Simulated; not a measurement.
# Mg started on a Sn site in perovskite SrSnO3, 40 atoms, charge 0, part 2 of 2

unnamed code, PAW.

**3. Single point with HSE06**

Input file in.yaml:

```yaml
crystal:
  lattice:
    - [8.116700, 0.000000, 0.000000]
    - [0.000000, 8.116700, 0.000000]
    - [0.000000, 0.000000, 8.116700]
  atoms:
    - { symbol: Sr, position: [0.985536, 0.993574, 0.004286] }
    - { symbol: Sr, position: [0.024413, 0.016186, 0.493080] }
    - { symbol: Sr, position: [0.996545, 0.477370, 0.007798] }
    - { symbol: Sr, position: [0.018244, 0.510804, 0.495434] }
    - { symbol: Sr, position: [0.482309, 0.988581, 0.004973] }
    - { symbol: Sr, position: [0.503963, 0.021869, 0.492606] }
    - { symbol: Sr, position: [0.476140, 0.483084, 0.007376] }
    - { symbol: Sr, position: [0.514995, 0.505690, 0.496203] }
    - { symbol: Mg, position: [0.250251, 0.249654, 0.250230] }
    - { symbol: Sn, position: [0.250278, 0.249649, 0.750219] }
    - { symbol: Sn, position: [0.250278, 0.749634, 0.250216] }
    - { symbol: Sn, position: [0.250293, 0.749647, 0.750230] }
    - { symbol: Sn, position: [0.750277, 0.249640, 0.250250] }
    - { symbol: Sn, position: [0.750288, 0.249637, 0.750225] }
    - { symbol: Sn, position: [0.750269, 0.749649, 0.250238] }
    - { symbol: Sn, position: [0.750289, 0.749654, 0.750222] }
    - { symbol: O, position: [0.282194, 0.225421, 0.996580] }
    - { symbol: O, position: [0.218357, 0.273959, 0.503875] }
    - { symbol: O, position: [0.218558, 0.793046, 0.998735] }
    - { symbol: O, position: [0.282032, 0.706316, 0.501707] }
    - { symbol: O, position: [0.726932, 0.298958, 0.998955] }
    - { symbol: O, position: [0.773583, 0.200262, 0.501515] }
    - { symbol: O, position: [0.803661, 0.720371, 0.999994] }
    - { symbol: O, position: [0.696909, 0.778936, 0.500472] }
    - { symbol: O, position: [0.997054, 0.227057, 0.222432] }
    - { symbol: O, position: [0.999028, 0.213770, 0.784966] }
    - { symbol: O, position: [0.998676, 0.778718, 0.293764] }
    - { symbol: O, position: [0.999819, 0.788424, 0.706386] }
    - { symbol: O, position: [0.503481, 0.272246, 0.278001] }
    - { symbol: O, position: [0.501536, 0.285474, 0.715503] }
    - { symbol: O, position: [0.501867, 0.720580, 0.206678] }
    - { symbol: O, position: [0.500755, 0.710811, 0.794011] }
    - { symbol: O, position: [0.274847, 0.995560, 0.281715] }
    - { symbol: O, position: [0.288095, 0.997990, 0.713045] }
    - { symbol: O, position: [0.225644, 0.503724, 0.218751] }
    - { symbol: O, position: [0.212493, 0.501303, 0.787378] }
    - { symbol: O, position: [0.721926, 0.998303, 0.206904] }
    - { symbol: O, position: [0.713502, 0.000008, 0.795117] }
    - { symbol: O, position: [0.778534, 0.500987, 0.293595] }
    - { symbol: O, position: [0.787105, 0.499279, 0.705367] }
  symmetry: { detect: false }
kpoints:
  mp_grid: { grid: [1, 1, 1], shift: [0.25, 0.25, 0.25] }
hamiltonian:
  xc: hse06
scf:
  occupations: { method: fermi_dirac, width: 0.01 }
output:
  forces: true
  eigenvalues: true
  populations: true
  eigenstates: { kpoints: [[0.25, 0.25, 0.25]], e_range: [-6.0, 6.0], localisation: true }
```

Started as:

```sh
$ dft run in.yaml --threads 8 --pin off --max-ram 118750MiB --runs-dir r --events-out ev --progress --plain --backend cuda --devices 0, --max-vram 170GiB
```

Standard output:

```text
Pseudopotentials: kind: paw
Functional definition: HSE06
  parameter a = 0.25
  parameter omega = 0.11/bohr
  exchange = pbe_x - a*pbe_x_sr(omega) + a*exact_x_sr(omega)
  correlation = pbe_c
Crystal: 40 atoms, lattice volume = 534.735 Å³
Basis set: ecut = 420 eV, 10395 PW (Γ), exchange–correlation on 120×120×120 points (8 copies of the dense FFT grid, shifted against one another)
Bands: 206, of which v1, the nominal top of the filled ones, is band 166 counted from 1 (165 counted from 0)
Symmetry: 1 space group operations
k-points: 1
Non-local potential: Sr, projectors of the file, l = 0: 3, l = 1: 2, l = 2: 2
Non-local potential: Mg, projectors of the file, l = 0: 3, l = 1: 2, l = 2: 1
Non-local potential: Sn, projectors of the file, l = 0: 2, l = 1: 2, l = 2: 2, l = 3: 2
Non-local potential: O, projectors of the file, l = 0: 2, l = 1: 2, l = 2: 1
PAW form: soft (Blöchl's): semilocal exchange-correlation on the pseudo side does not see the compensation charge
PAW frozen core: Sr, regenerated for the run's functional, and the local potential with it (the file was generated under x = pbe(κ = 0.804, μ = 0.2195149727645171), c = pbe(β = 0.06672455060314922))
PAW frozen core: Mg, regenerated for the run's functional, and the local potential with it (the file was generated under x = pbe(κ = 0.804, μ = 0.2195149727645171), c = pbe(β = 0.06672455060314922))
PAW frozen core: Sn, regenerated for the run's functional, and the local potential with it (the file was generated under x = pbe(κ = 0.804, μ = 0.2195149727645171), c = pbe(β = 0.06672455060314922))
PAW frozen core: O, regenerated for the run's functional, and the local potential with it (the file was generated under x = pbe(κ = 0.804, μ = 0.2195149727645171), c = pbe(β = 0.06672455060314922))
PAW one-centre angular grid: Sr, 110 points (default); XC on 64 Gauss nodes
PAW one-centre angular grid: Mg, 110 points (default); XC on 96 Gauss nodes
PAW one-centre angular grid: Sn, 590 points (default); XC on 64 Gauss nodes
PAW one-centre angular grid: O, 110 points (default); XC on 96 Gauss nodes
Initial density: superposition of atomic densities (neutral atoms: chi_scale 0, normalization atom), corrected by the library's trained network
Initial wavefunctions: pseudopotential atomic-orbital guess
Functional: x = pbe(κ = 0.804, μ = 0.2195149727645171), c = pbe(β = 0.06672455060314922), warm-up for x = pbe(κ = 0.804, μ = 0.2195149727645171) + 0.25 (exact − pbe) at short range (hse, ω = 0.20786987370883472 Å⁻¹), c = pbe(β = 0.06672455060314922); HSE06 as pw.x's `hse` composes it (authors' and Libxc's form: `xc: wpbeh`)
SCF iter   1: F=—  HF=-86092.685394 eV  |F-HF|=—  |Δ(HF+E_count)|=         —  Δρ=1.61e-2  dr2=2.02e0  ethr=1.77e-3  ⟨swp⟩=16.0  Hψ=1135  notcnv=0
preconditioner: auto → none  [insulator: Δε(μ)=0.045 eV  Ē_g=17.442 eV  σ=0.010 eV  W_gap=0.81  n_scr=146 (ndim 8)  ℏωp=28.2 eV  f_vac=0.000  D(μ)=34.24/eV (n_scr^D=364)]
SCF iter   2: F=—  HF=-86092.566237 eV  |F-HF|=—  |Δ(HF+E_count)|=   1.19e-1  Δρ=1.39e-2  dr2=7.30e-1  ethr=6.08e-4  ⟨swp⟩=5.0  Hψ=450  notcnv=0
SCF iter   3: F=—  HF=-86092.515757 eV  |F-HF|=—  |Δ(HF+E_count)|=   5.05e-2  Δρ=6.15e-3  dr2=2.35e-1  ethr=2.20e-4  ⟨swp⟩=3.0  Hψ=438  notcnv=0
SCF iter   4: F=—  HF=-86092.507370 eV  |F-HF|=—  |Δ(HF+E_count)|=   8.39e-3  Δρ=2.32e-3  dr2=3.57e-2  ethr=7.09e-5  ⟨swp⟩=3.0  Hψ=413  notcnv=0
SCF iter   5: F=—  HF=-86092.506565 eV  |F-HF|=—  |Δ(HF+E_count)|=   8.05e-4  Δρ=1.06e-3  dr2=8.14e-3  ethr=1.07e-5  ⟨swp⟩=9.0  Hψ=538  notcnv=0
SCF iter   6: F=—  HF=-86092.506399 eV  |F-HF|=—  |Δ(HF+E_count)|=   1.66e-4  Δρ=5.81e-4  dr2=2.81e-3  ethr=2.45e-6  ⟨swp⟩=2.0  Hψ=379  notcnv=0
SCF iter   7: F=—  HF=-86092.506340 eV  |F-HF|=—  |Δ(HF+E_count)|=   5.91e-5  Δρ=3.40e-4  dr2=1.01e-3  ethr=8.45e-7  ⟨swp⟩=2.0  Hψ=373  notcnv=0
iter 8 solved again at ethr=1.63e-8 eV; its pass at ethr=3.05e-7 eV (dr2=5.42e-5 eV) is discarded
SCF iter   8: F=—  HF=-86092.506299 eV  |F-HF|=—  |Δ(HF+E_count)|=   4.10e-5  Δρ=1.30e-4  dr2=5.11e-5  ethr=1.63e-8  ⟨swp⟩=4.0  Hψ=802  notcnv=0
SCF iter   9: F=—  HF=-86092.506295 eV  |F-HF|=—  |Δ(HF+E_count)|=   4.54e-6  Δρ=1.28e-4  dr2=1.30e-4  ethr=1.54e-8  ⟨swp⟩=2.0  Hψ=373  notcnv=0  recentre
[... 7 lines left out ...]
SCF 1 converged in 16 iterations: F = -86092.506291 eV  dr2 = 5.73e-10
Initial density: handed on by an earlier stage of this run
Initial wavefunctions: those handed on with the density
Functional: x = pbe(κ = 0.804, μ = 0.2195149727645171) + 0.25 (exact − pbe) at short range (hse, ω = 0.20786987370883472 Å⁻¹), c = pbe(β = 0.06672455060314922); HSE06 as pw.x's `hse` composes it (authors' and Libxc's form: `xc: wpbeh`)
Exchange kernel: α = 0.2500, screened, ω = 0.2079 Å⁻¹, Wigner–Seitz truncation, v(0) = 787.7484 eV·Å³, q-mesh 1×1×1, nearest image of the exchange supercell L = 8.12 Å, pair-density grid 40×40×40, without the augmentation charges, whose exchange is taken in its separable form (sized by the pseudopotential files, 54×54×54 at the most)
Frozen-core exchange: fock
[... 1 line left out ...]
preconditioner: auto → none  [insulator: Δε(μ)=0.091 eV  Ē_g=19.880 eV  σ=0.010 eV  W_gap=0.98  n_scr=146 (ndim 8)  ℏωp=28.2 eV  f_vac=0.000  D(μ)=4.05/eV (n_scr^D=18)]
[... from here the SCF cycle lines were not kept, up to the last twenty ...]
hybrid outer 1: dexx = +1.584e-1 eV, tail = 6.54e-1 eV
preconditioner: auto → none  [insulator: Δε(μ)=0.226 eV  Ē_g=19.879 eV  σ=0.010 eV  W_gap=1.00  n_scr=146 (ndim 8)  ℏωp=28.2 eV  f_vac=0.000  D(μ)=0.00/eV (n_scr^D=0)]
hybrid outer 2: dexx = +4.117e-2 eV, tail = 3.81e-2 eV, Δε = 7.94e-2 eV (about 3.71e-2 eV left of the loop's levels), ΔF = 5.70e-2 eV/Å (tail 1.83e-1)
preconditioner: auto → none  [insulator: Δε(μ)=0.357 eV  Ē_g=19.880 eV  σ=0.010 eV  W_gap=1.00  n_scr=146 (ndim 8)  ℏωp=28.2 eV  f_vac=0.000  D(μ)=0.00/eV (n_scr^D=0)]
hybrid outer 3: dexx = +4.977e-3 eV, tail = 3.73e-3 eV, Δε = 1.17e-1 eV (about 2.73e-2 eV left of the loop's levels), ΔF = 5.83e-2 eV/Å (tail 8.33e-2)
preconditioner: auto → none  [insulator: Δε(μ)=0.374 eV  Ē_g=19.880 eV  σ=0.010 eV  W_gap=1.00  n_scr=146 (ndim 8)  ℏωp=28.2 eV  f_vac=0.000  D(μ)=0.00/eV (n_scr^D=0)]
[... 2 lines left out ...]
hybrid outer 4: dexx = +2.547e-1 eV, tail = 1.59e-2 eV, Δε = 4.44e-2 eV (about 4.48e-2 eV left of the loop's levels), ΔF = 1.15e-1 eV/Å (tail 2.18e0)
preconditioner: auto → none  [insulator: Δε(μ)=0.432 eV  Ē_g=19.880 eV  σ=0.010 eV  W_gap=1.00  n_scr=146 (ndim 8)  ℏωp=28.2 eV  f_vac=0.000  D(μ)=0.00/eV (n_scr^D=0)]
[... 1 line left out ...]
  Residual-converged pass: ⟨swp⟩=3.0  Hψ=385  notcnv=0  max |occ|·‖R‖ = 5.9e-6 eV (tolerance 6.7e-6 eV)  dr2=2.28e-7  dr2_onsite=5.93e-9  max |Δocc| = 1.8e-18
hybrid outer 5: dexx = +2.466e-2 eV, tail = 8.65e-4 eV, Δε = 1.11e-2 eV (about 8.03e-3 eV left of the loop's levels), ΔF = 4.50e-2 eV/Å (tail 3.24e-2)
[... 1 line left out ...]
preconditioner: auto → none  [insulator: Δε(μ)=0.437 eV  Ē_g=19.880 eV  σ=0.010 eV  W_gap=1.00  n_scr=146 (ndim 8)  ℏωp=28.2 eV  f_vac=0.000  D(μ)=0.00/eV (n_scr^D=0)]
[... 4 lines left out ...]
SCF iter   6: F=—  HF=-86136.500433 eV  |F-HF|=—  |Δ(HF+E_count)|=   2.50e-9  Δρ=2.73e-6  dr2=4.42e-8  ethr=3.09e-11  ⟨swp⟩=3.0  Hψ=376  notcnv=0
SCF iter   7: F=—  HF=-86136.500433 eV  |F-HF|=—  |Δ(HF+E_count)|=   1.91e-8  Δρ=2.47e-6  dr2=5.67e-8  ethr=8.57e-12  ⟨swp⟩=7.0  Hψ=460  notcnv=0
SCF iter   8: F=—  HF=-86136.500433 eV  |F-HF|=—  |Δ(HF+E_count)|=  7.42e-10  Δρ=6.83e-7  dr2=2.97e-9  ethr=8.57e-12  ⟨swp⟩=3.0  Hψ=379  notcnv=0
SCF iter   9: F=—  HF=-86136.500433 eV  |F-HF|=—  |Δ(HF+E_count)|=   1.50e-9  Δρ=7.44e-7  dr2=4.50e-9  ethr=5.69e-12 (applied; sched 1.00e-12)  ⟨swp⟩=2.0  Hψ=372  notcnv=0
SCF iter  10: F=—  HF=-86136.500433 eV  |F-HF|=—  |Δ(HF+E_count)|=   1.24e-9  Δρ=6.23e-7  dr2=2.95e-9  ethr=5.69e-12 (applied; sched 1.00e-12)  ⟨swp⟩=2.0  Hψ=372  notcnv=0
SCF iter  11: F=—  HF=-86136.500433 eV  |F-HF|=—  |Δ(HF+E_count)|=   1.24e-9  Δρ=4.60e-7  dr2=1.63e-9  ethr=5.69e-12 (applied; sched 1.00e-12)  ⟨swp⟩=2.0  Hψ=372  notcnv=0
SCF iter  12: F=—  HF=-86136.500433 eV  |F-HF|=—  |Δ(HF+E_count)|=  7.71e-10  Δρ=3.18e-7  dr2=8.39e-10  ethr=5.69e-12 (applied; sched 1.00e-12)  ⟨swp⟩=2.0  Hψ=372  notcnv=0
SCF iter  13: F=—  HF=-86136.500433 eV  |F-HF|=—  |Δ(HF+E_count)|=  4.22e-10  Δρ=2.86e-7  dr2=7.17e-10  ethr=5.69e-12 (applied; sched 1.00e-12)  ⟨swp⟩=2.0  Hψ=372  notcnv=0
SCF iter  14: F=—  HF=-86136.500433 eV  |F-HF|=—  |Δ(HF+E_count)|=  5.82e-11  Δρ=2.08e-7  dr2=4.18e-10  ethr=5.69e-12 (applied; sched 1.00e-12)  ⟨swp⟩=2.0  Hψ=372  notcnv=0
SCF iter  15: F=-86136.500433 eV  HF=-86136.500433 eV  |F-HF|=1.16e-10  |Δ(HF+E_count)|=  1.02e-10  Δρ=1.46e-7  dr2=1.95e-10  ethr=5.69e-12 (applied; sched 1.00e-12)  ⟨swp⟩=2.0  Hψ=372  notcnv=0
SCF 7 converged in 15 iterations: F = -86136.500433 eV  dr2 = 1.95e-10
  Residual-converged pass: ⟨swp⟩=4.0  Hψ=480  notcnv=0  max |occ|·‖R‖ = 1.6e-7 eV (tolerance 2.7e-7 eV)  dr2=2.06e-10  dr2_onsite=4.69e-12  max |Δocc| = 2.2e-19
hybrid outer 6: dexx = +6.891e-7 eV, tail = 2.39e-7 eV, Δε = 1.72e-4 eV (about 5.73e-5 eV left of the loop's levels), ΔF = 7.26e-4 eV/Å (tail 4.03e-4)
at 9 of the mixer's solves, all of them in the SCFs whose states led to this one, it left a direction of its history that read negative out of its fit and stepped the other way along it
WARN: the filled states extend beyond the cell (their overlap across the Brillouin zone is 0.231, against 0 in a metal and nearly 1 for localised states). With one k-point a hybrid's gap, moments and forces can then be wrong. Use a denser k-mesh, or a larger cell for a defect
NSCF: frozen V_eff on 1 k-points
hybrid SCF converged: 6 outer / 114 inner (+16 warm-up), last move |dexx| = 6.89e-7 eV, tail = 2.39e-7 eV
Free energy (F): -86136.500433 eV
Harris-Foulkes:  -86136.500433 eV  (|F-HF|=1.16e-10)
Internal energy: -86136.500433 eV  (E = F + TS)
E sigma→0 (E₀):  -86136.500433 eV
Fermi energy:    7.670521 eV
--- Per-component energies (eV) ---
  E_band       = -1749.258350
  E_kinetic    = 7608.950335
  E_local      = -19417.475534  (includes V_loc(G=0)·N_el)
  E_nonlocal   = 2625.069930
  E_hartree    = 8102.664822
  E_xc         = -4649.980900
  E_vxc        = -3398.984410  (∫ρ·V_xc dr)
  E_exx        = -964.238408  (= α·E_x^exact, valence–valence)
  E_paw        = -54981.901032  (= ΣΔE_a)
  E_vpaw       = -3443.729885  (= ΣTr[D̂ρ^β])
  E_aug_tail   = 0.058391  (compensation charges beyond the density's cutoff)
  E_ewald      = -24457.809309
  E_core_change = -1.838729  (= ΣΔE_core)
  E_smearing   = -0.000000  (= −TS)
  E_closure    = 0.000000  (closes the sum)
  Σ components = -86136.500433   (vs F -86136.500433, Δ=0.00e0)
--- Forces (eV/Å), atoms counted from 1 ---
  atom   1  Sr    -0.05462160    -0.10266171    -0.09387036
  atom   2  Sr    -0.06768648    -0.09199321     0.09475098
  atom   3  Sr    -0.02799553     0.08125658    -0.08844905
  atom   4  Sr    -0.04442964     0.06528979     0.01707204
  atom   5  Sr     0.09935306    -0.06581761    -0.05854508
  atom   6  Sr     0.07838158    -0.08156048     0.02847305
  atom   7  Sr     0.04411278     0.07938997    -0.00553354
  atom   8  Sr     0.00781085     0.08025418     0.01975902
  atom   9  Mg    -0.01624679     0.02831538     0.01368417
  atom  10  Sn    -0.00524200    -0.09523507    -0.00849374
  atom  11  Sn     0.00975354    -0.11306155     0.00589287
  atom  12  Sn     0.02707405     0.07352637    -0.00725016
  atom  13  Sn    -0.03293790    -0.05464269    -0.07355932
  atom  14  Sn    -0.01498622    -0.06894337     0.09016115
  atom  15  Sn    -0.02974735     0.05382072    -0.02897379
  atom  16  Sn    -0.01920713     0.06226528     0.02754915
  atom  17  O     -0.08568274     0.03473399    -0.11197111
  atom  18  O      0.12407730     0.00101885     0.13591613
  atom  19  O      0.03994090    -0.10852931     0.07109482
  atom  20  O     -0.05915565     0.13114067    -0.02221305
  atom  21  O     -0.00974501    -0.11678425     0.06675848
  atom  22  O     -0.08260702     0.12789511    -0.12417240
  atom  23  O     -0.10939120     0.01812613     0.04835180
  atom  24  O      0.11384198    -0.05689237    -0.04319489
  atom  25  O     -0.08304460    -0.01231004     0.08727886
  atom  26  O      0.11466924     0.11352743    -0.10727508
  atom  27  O      0.04999425    -0.07415024    -0.10426784
  atom  28  O      0.03965448    -0.08647820     0.09445497
  atom  29  O      0.14860501    -0.02554806    -0.01293195
  atom  30  O     -0.06511311    -0.06393978     0.12617436
  atom  31  O     -0.05895041     0.05549347     0.10916627
  atom  32  O     -0.03069294     0.08891342    -0.08591376
  atom  33  O     -0.10272703    -0.08300622    -0.11773167
  atom  34  O     -0.08111016     0.08578790     0.08521939
  atom  35  O      0.00102269     0.21200870     0.06977365
  atom  36  O      0.09733082    -0.10090539    -0.10856507
  atom  37  O      0.10021097     0.11678857     0.13793557
  atom  38  O      0.08174754     0.06986512    -0.11876773
  atom  39  O     -0.02579640    -0.10568295    -0.10247963
  atom  40  O     -0.07046902    -0.07126715     0.09467918
  max |Σ_I F_I| component: 1.33e-5 eV/Å
--- Band table (eV) ---
  k-point 0: bands = ["-68.9165", "-33.8352", "-33.8302", "-33.8246", "-26.3377", "-26.3224", "-26.2915", "-26.2730", "-26.2613", "-26.2561", "-26.2113", "-26.1766", "-14.2166", "-14.1733", "-14.1689", "-14.1343", "-14.1123", "-14.0678", "-13.9737", "-13.9667", "-13.9270", "-13.8623", "-13.8432", "-13.7304", "-13.6971", "-13.6743", "-13.3794", "-13.3657", "-13.3544", "-13.3436", "-13.3422", "-13.3298", "-13.3276", "-13.3248", "-13.3228", "-13.3152", "-13.3107", "-13.3090", "-13.2993", "-13.2805", "-13.2716", "-13.2701", "-13.2682", "-13.2583", "-13.2503", "-13.2180", "-13.2105", "-11.4409", "-11.2432", "-11.2180", "-10.9618", "-10.9086", "-10.8828", "-10.6216", "-10.4284", "-10.3373", "-10.2461", "-10.2243", "-10.1021", "-10.0875", "-9.9678", "-9.9484", "-9.8439", "-9.5411", "-9.5155", "-9.1598", "-9.0553", "-8.9369", "-8.8829", "-8.8043", "-8.7875", "-7.1081", "-7.0977", "-7.0862", "-7.0660", "-7.0552", "-7.0421", "-7.0316", "-7.0184", "-6.9966", "-6.9907", "-6.9582", "-6.9454", "-6.9406", "-6.8780", "-6.8403", "-6.8185", "-6.8083", "-6.7825", "-6.7713", "-6.7343", "-6.7004", "-6.6704", "-6.6348", "-6.5782", "-0.2403", "0.7185", "0.7413", "1.2702", "1.6920", "1.7469", "2.2469", "3.4016", "3.4488", "3.4739", "3.5414", "3.8336", "3.8821", "4.1621", "4.2055", "4.2923", "4.3677", "4.4426", "4.7648", "4.7956", "4.8405", "5.0566", "5.1653", "5.2445", "5.2633", "5.2916", "5.4697", "5.4898", "5.5654", "5.6465", "5.6662", "5.6968", "5.8145", "5.8456", "5.9969", "6.0563", "6.0923", "6.1099", "6.1851", "6.2407", "6.2628", "6.2925", "6.3832", "6.5180", "6.5668", "6.5955", "6.6266", "6.6552", "6.6995", "6.7318", "6.7538", "6.7954", "6.8656", "6.8815", "6.9092", "6.9340", "6.9716", "6.9849", "7.0090", "7.0388", "7.0551", "7.0683", "7.0805", "7.1196", "7.1521", "7.2436", "7.2755", "7.2882", "7.3711", "7.4005", "7.4521", "7.8889", "12.5528", "14.1510", "14.1748", "14.6566", "15.4366", "15.4680", "15.4755", "16.0358", "16.1134", "16.4042", "16.5356", "16.5588", "16.6357", "16.7944", "16.8560", "16.8898", "16.9662", "17.0370", "17.1887", "17.2260", "17.3559", "17.3610", "17.3917", "17.5095", "17.6152", "17.6930", "17.7337", "17.7455", "17.7992", "17.9105", "17.9590", "17.9898", "18.0443", "18.0505", "18.1212", "18.3091", "18.3226", "18.4045", "18.4921"]
--- Löwdin populations: 40 sites ---
  site symbol       q [e]
     0     Sr      8.2118
     1     Sr      8.2167
     2     Sr      8.2152
     3     Sr      8.2132
     4     Sr      8.2143
     5     Sr      8.2139
     6     Sr      8.2179
     7     Sr      8.2107
     8     Mg      8.4012
     9     Sn     12.3597
    10     Sn     12.3605
    11     Sn     12.3437
    12     Sn     12.3635
    13     Sn     12.3419
    14     Sn     12.3445
    15     Sn     12.3371
    16      O      7.0555
    17      O      7.0526
    18      O      7.0014
    19      O      7.0010
    20      O      7.0060
    21      O      6.9970
    22      O      7.0045
    23      O      7.0031
    24      O      7.0559
    25      O      7.0029
    26      O      7.0113
    27      O      7.0059
    28      O      7.0588
    29      O      7.0031
    30      O      7.0131
    31      O      7.0066
    32      O      7.0630
    33      O      7.0171
    34      O      7.0759
    35      O      7.0082
    36      O      7.0141
    37      O      7.0087
    38      O      7.0084
    39      O      7.0014
  spilling = 0.008911 (of n_electrons = 332.000000)
```

Run time: 13 s. Hardware: 1 × NVIDIA GB200 with 8 threads of Arm Neoverse-V2, shared host; peak host memory 2.4 GiB.

The program warns that the k points sampled are too few to trust the gap.

Spacing of the frontier levels at the single k point (¼, ¼, ¼): 0.44 eV (7.452 to 7.889 eV).

The states next to the gap (eigenstates.tsv), from the top filled level:

| level (eV) | spin | filling | atoms sharing it | main element | its share | largest atom |
| --- | --- | --- | --- | --- | --- | --- |
| -0.30 | both | 2.00 | 19.4 | O | 0.94 | – |
| -0.21 | both | 2.00 | 17.4 | O | 0.95 | O35 (0.12) |
| -0.18 | both | 2.00 | 21.2 | O | 0.95 | – |
| -0.16 | both | 2.00 | 13.3 | O | 0.95 | O38 (0.14) |
| -0.08 | both | 2.00 | 19.7 | O | 0.96 | O23 (0.10) |
| -0.05 | both | 2.00 | 19.6 | O | 0.95 | – |
| 0.00 | both | 2.00 | 20.2 | O | 0.96 | – |
| 0.44 | both | 0.00 | 16.1 | O | 0.95 | O18 (0.10) |

The largest force by HSE06 is 0.22 eV/Å, on O35: the geometry is not this level's minimum.

**4. Single point with r²SCAN**

Changes to in.yaml since step 3:

```diff
@@ -50,3 +50,3 @@
 hamiltonian:
-  xc: hse06
+  xc: r2scan
 scf:
```

Started as:

```sh
$ dft run in.yaml --threads 8 --pin off --max-ram 118750MiB --runs-dir r --events-out ev --progress --plain --backend cuda --devices 0, --max-vram 170GiB
```

Only the run's report was kept, not its log:

| item | value |
| --- | --- |
| plane waves | 13613 |
| k points | 1 |
| bands | 206 |
| electrons | 332 |
| SCF iterations | 18 |
| free energy (eV) | -86318.3447 |
| E at zero smearing (eV) | -86318.3312 |
| Fermi energy (eV) | 8.282 |
| largest force (eV/Å) | 0.154 on atom 35 |

It took 2.7 s on 1 × NVIDIA GB200 with 8 threads of Arm Neoverse-V2, shared host; peak host memory 2.3 GiB.

Levels at the Fermi energy are partly filled, so no gap is read here.

The largest force by r²SCAN is 0.15 eV/Å, on O35: the geometry is not this level's minimum.

**5. Outcome**

This closing draws on all 2 parts.

| level | time | top filled to lowest empty (eV) |
| --- | --- | --- |
| PBEsol, relaxation | 7.2 s (GPU) | none |
| HSE06 | 13 s (GPU) | 0.44 |
| r²SCAN | 2.7 s (GPU) | none |

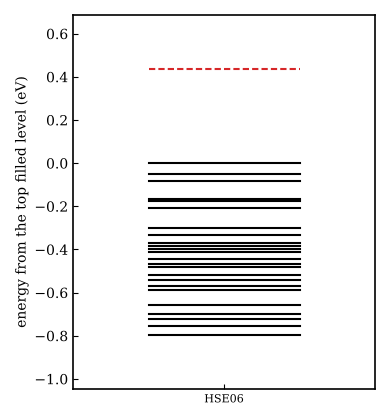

Levels near the gap by HSE06: filled black, empty red and dashed.

```
     quantity                              value
   relaxation  10 recorded steps, 1.95 eV gained
largest shift                       0.52 Å (O23)
```

**Reading.** The relaxation lowers the energy by 1.95 eV; the largest shift is 0.52 Å (O23). The price of HSE06 is about 4.9 times the time of r²SCAN here. PBEsol and r²SCAN leave levels partly filled (a spacing under the smearing width does that too), while HSE06 opens a spacing of 0.44 eV.
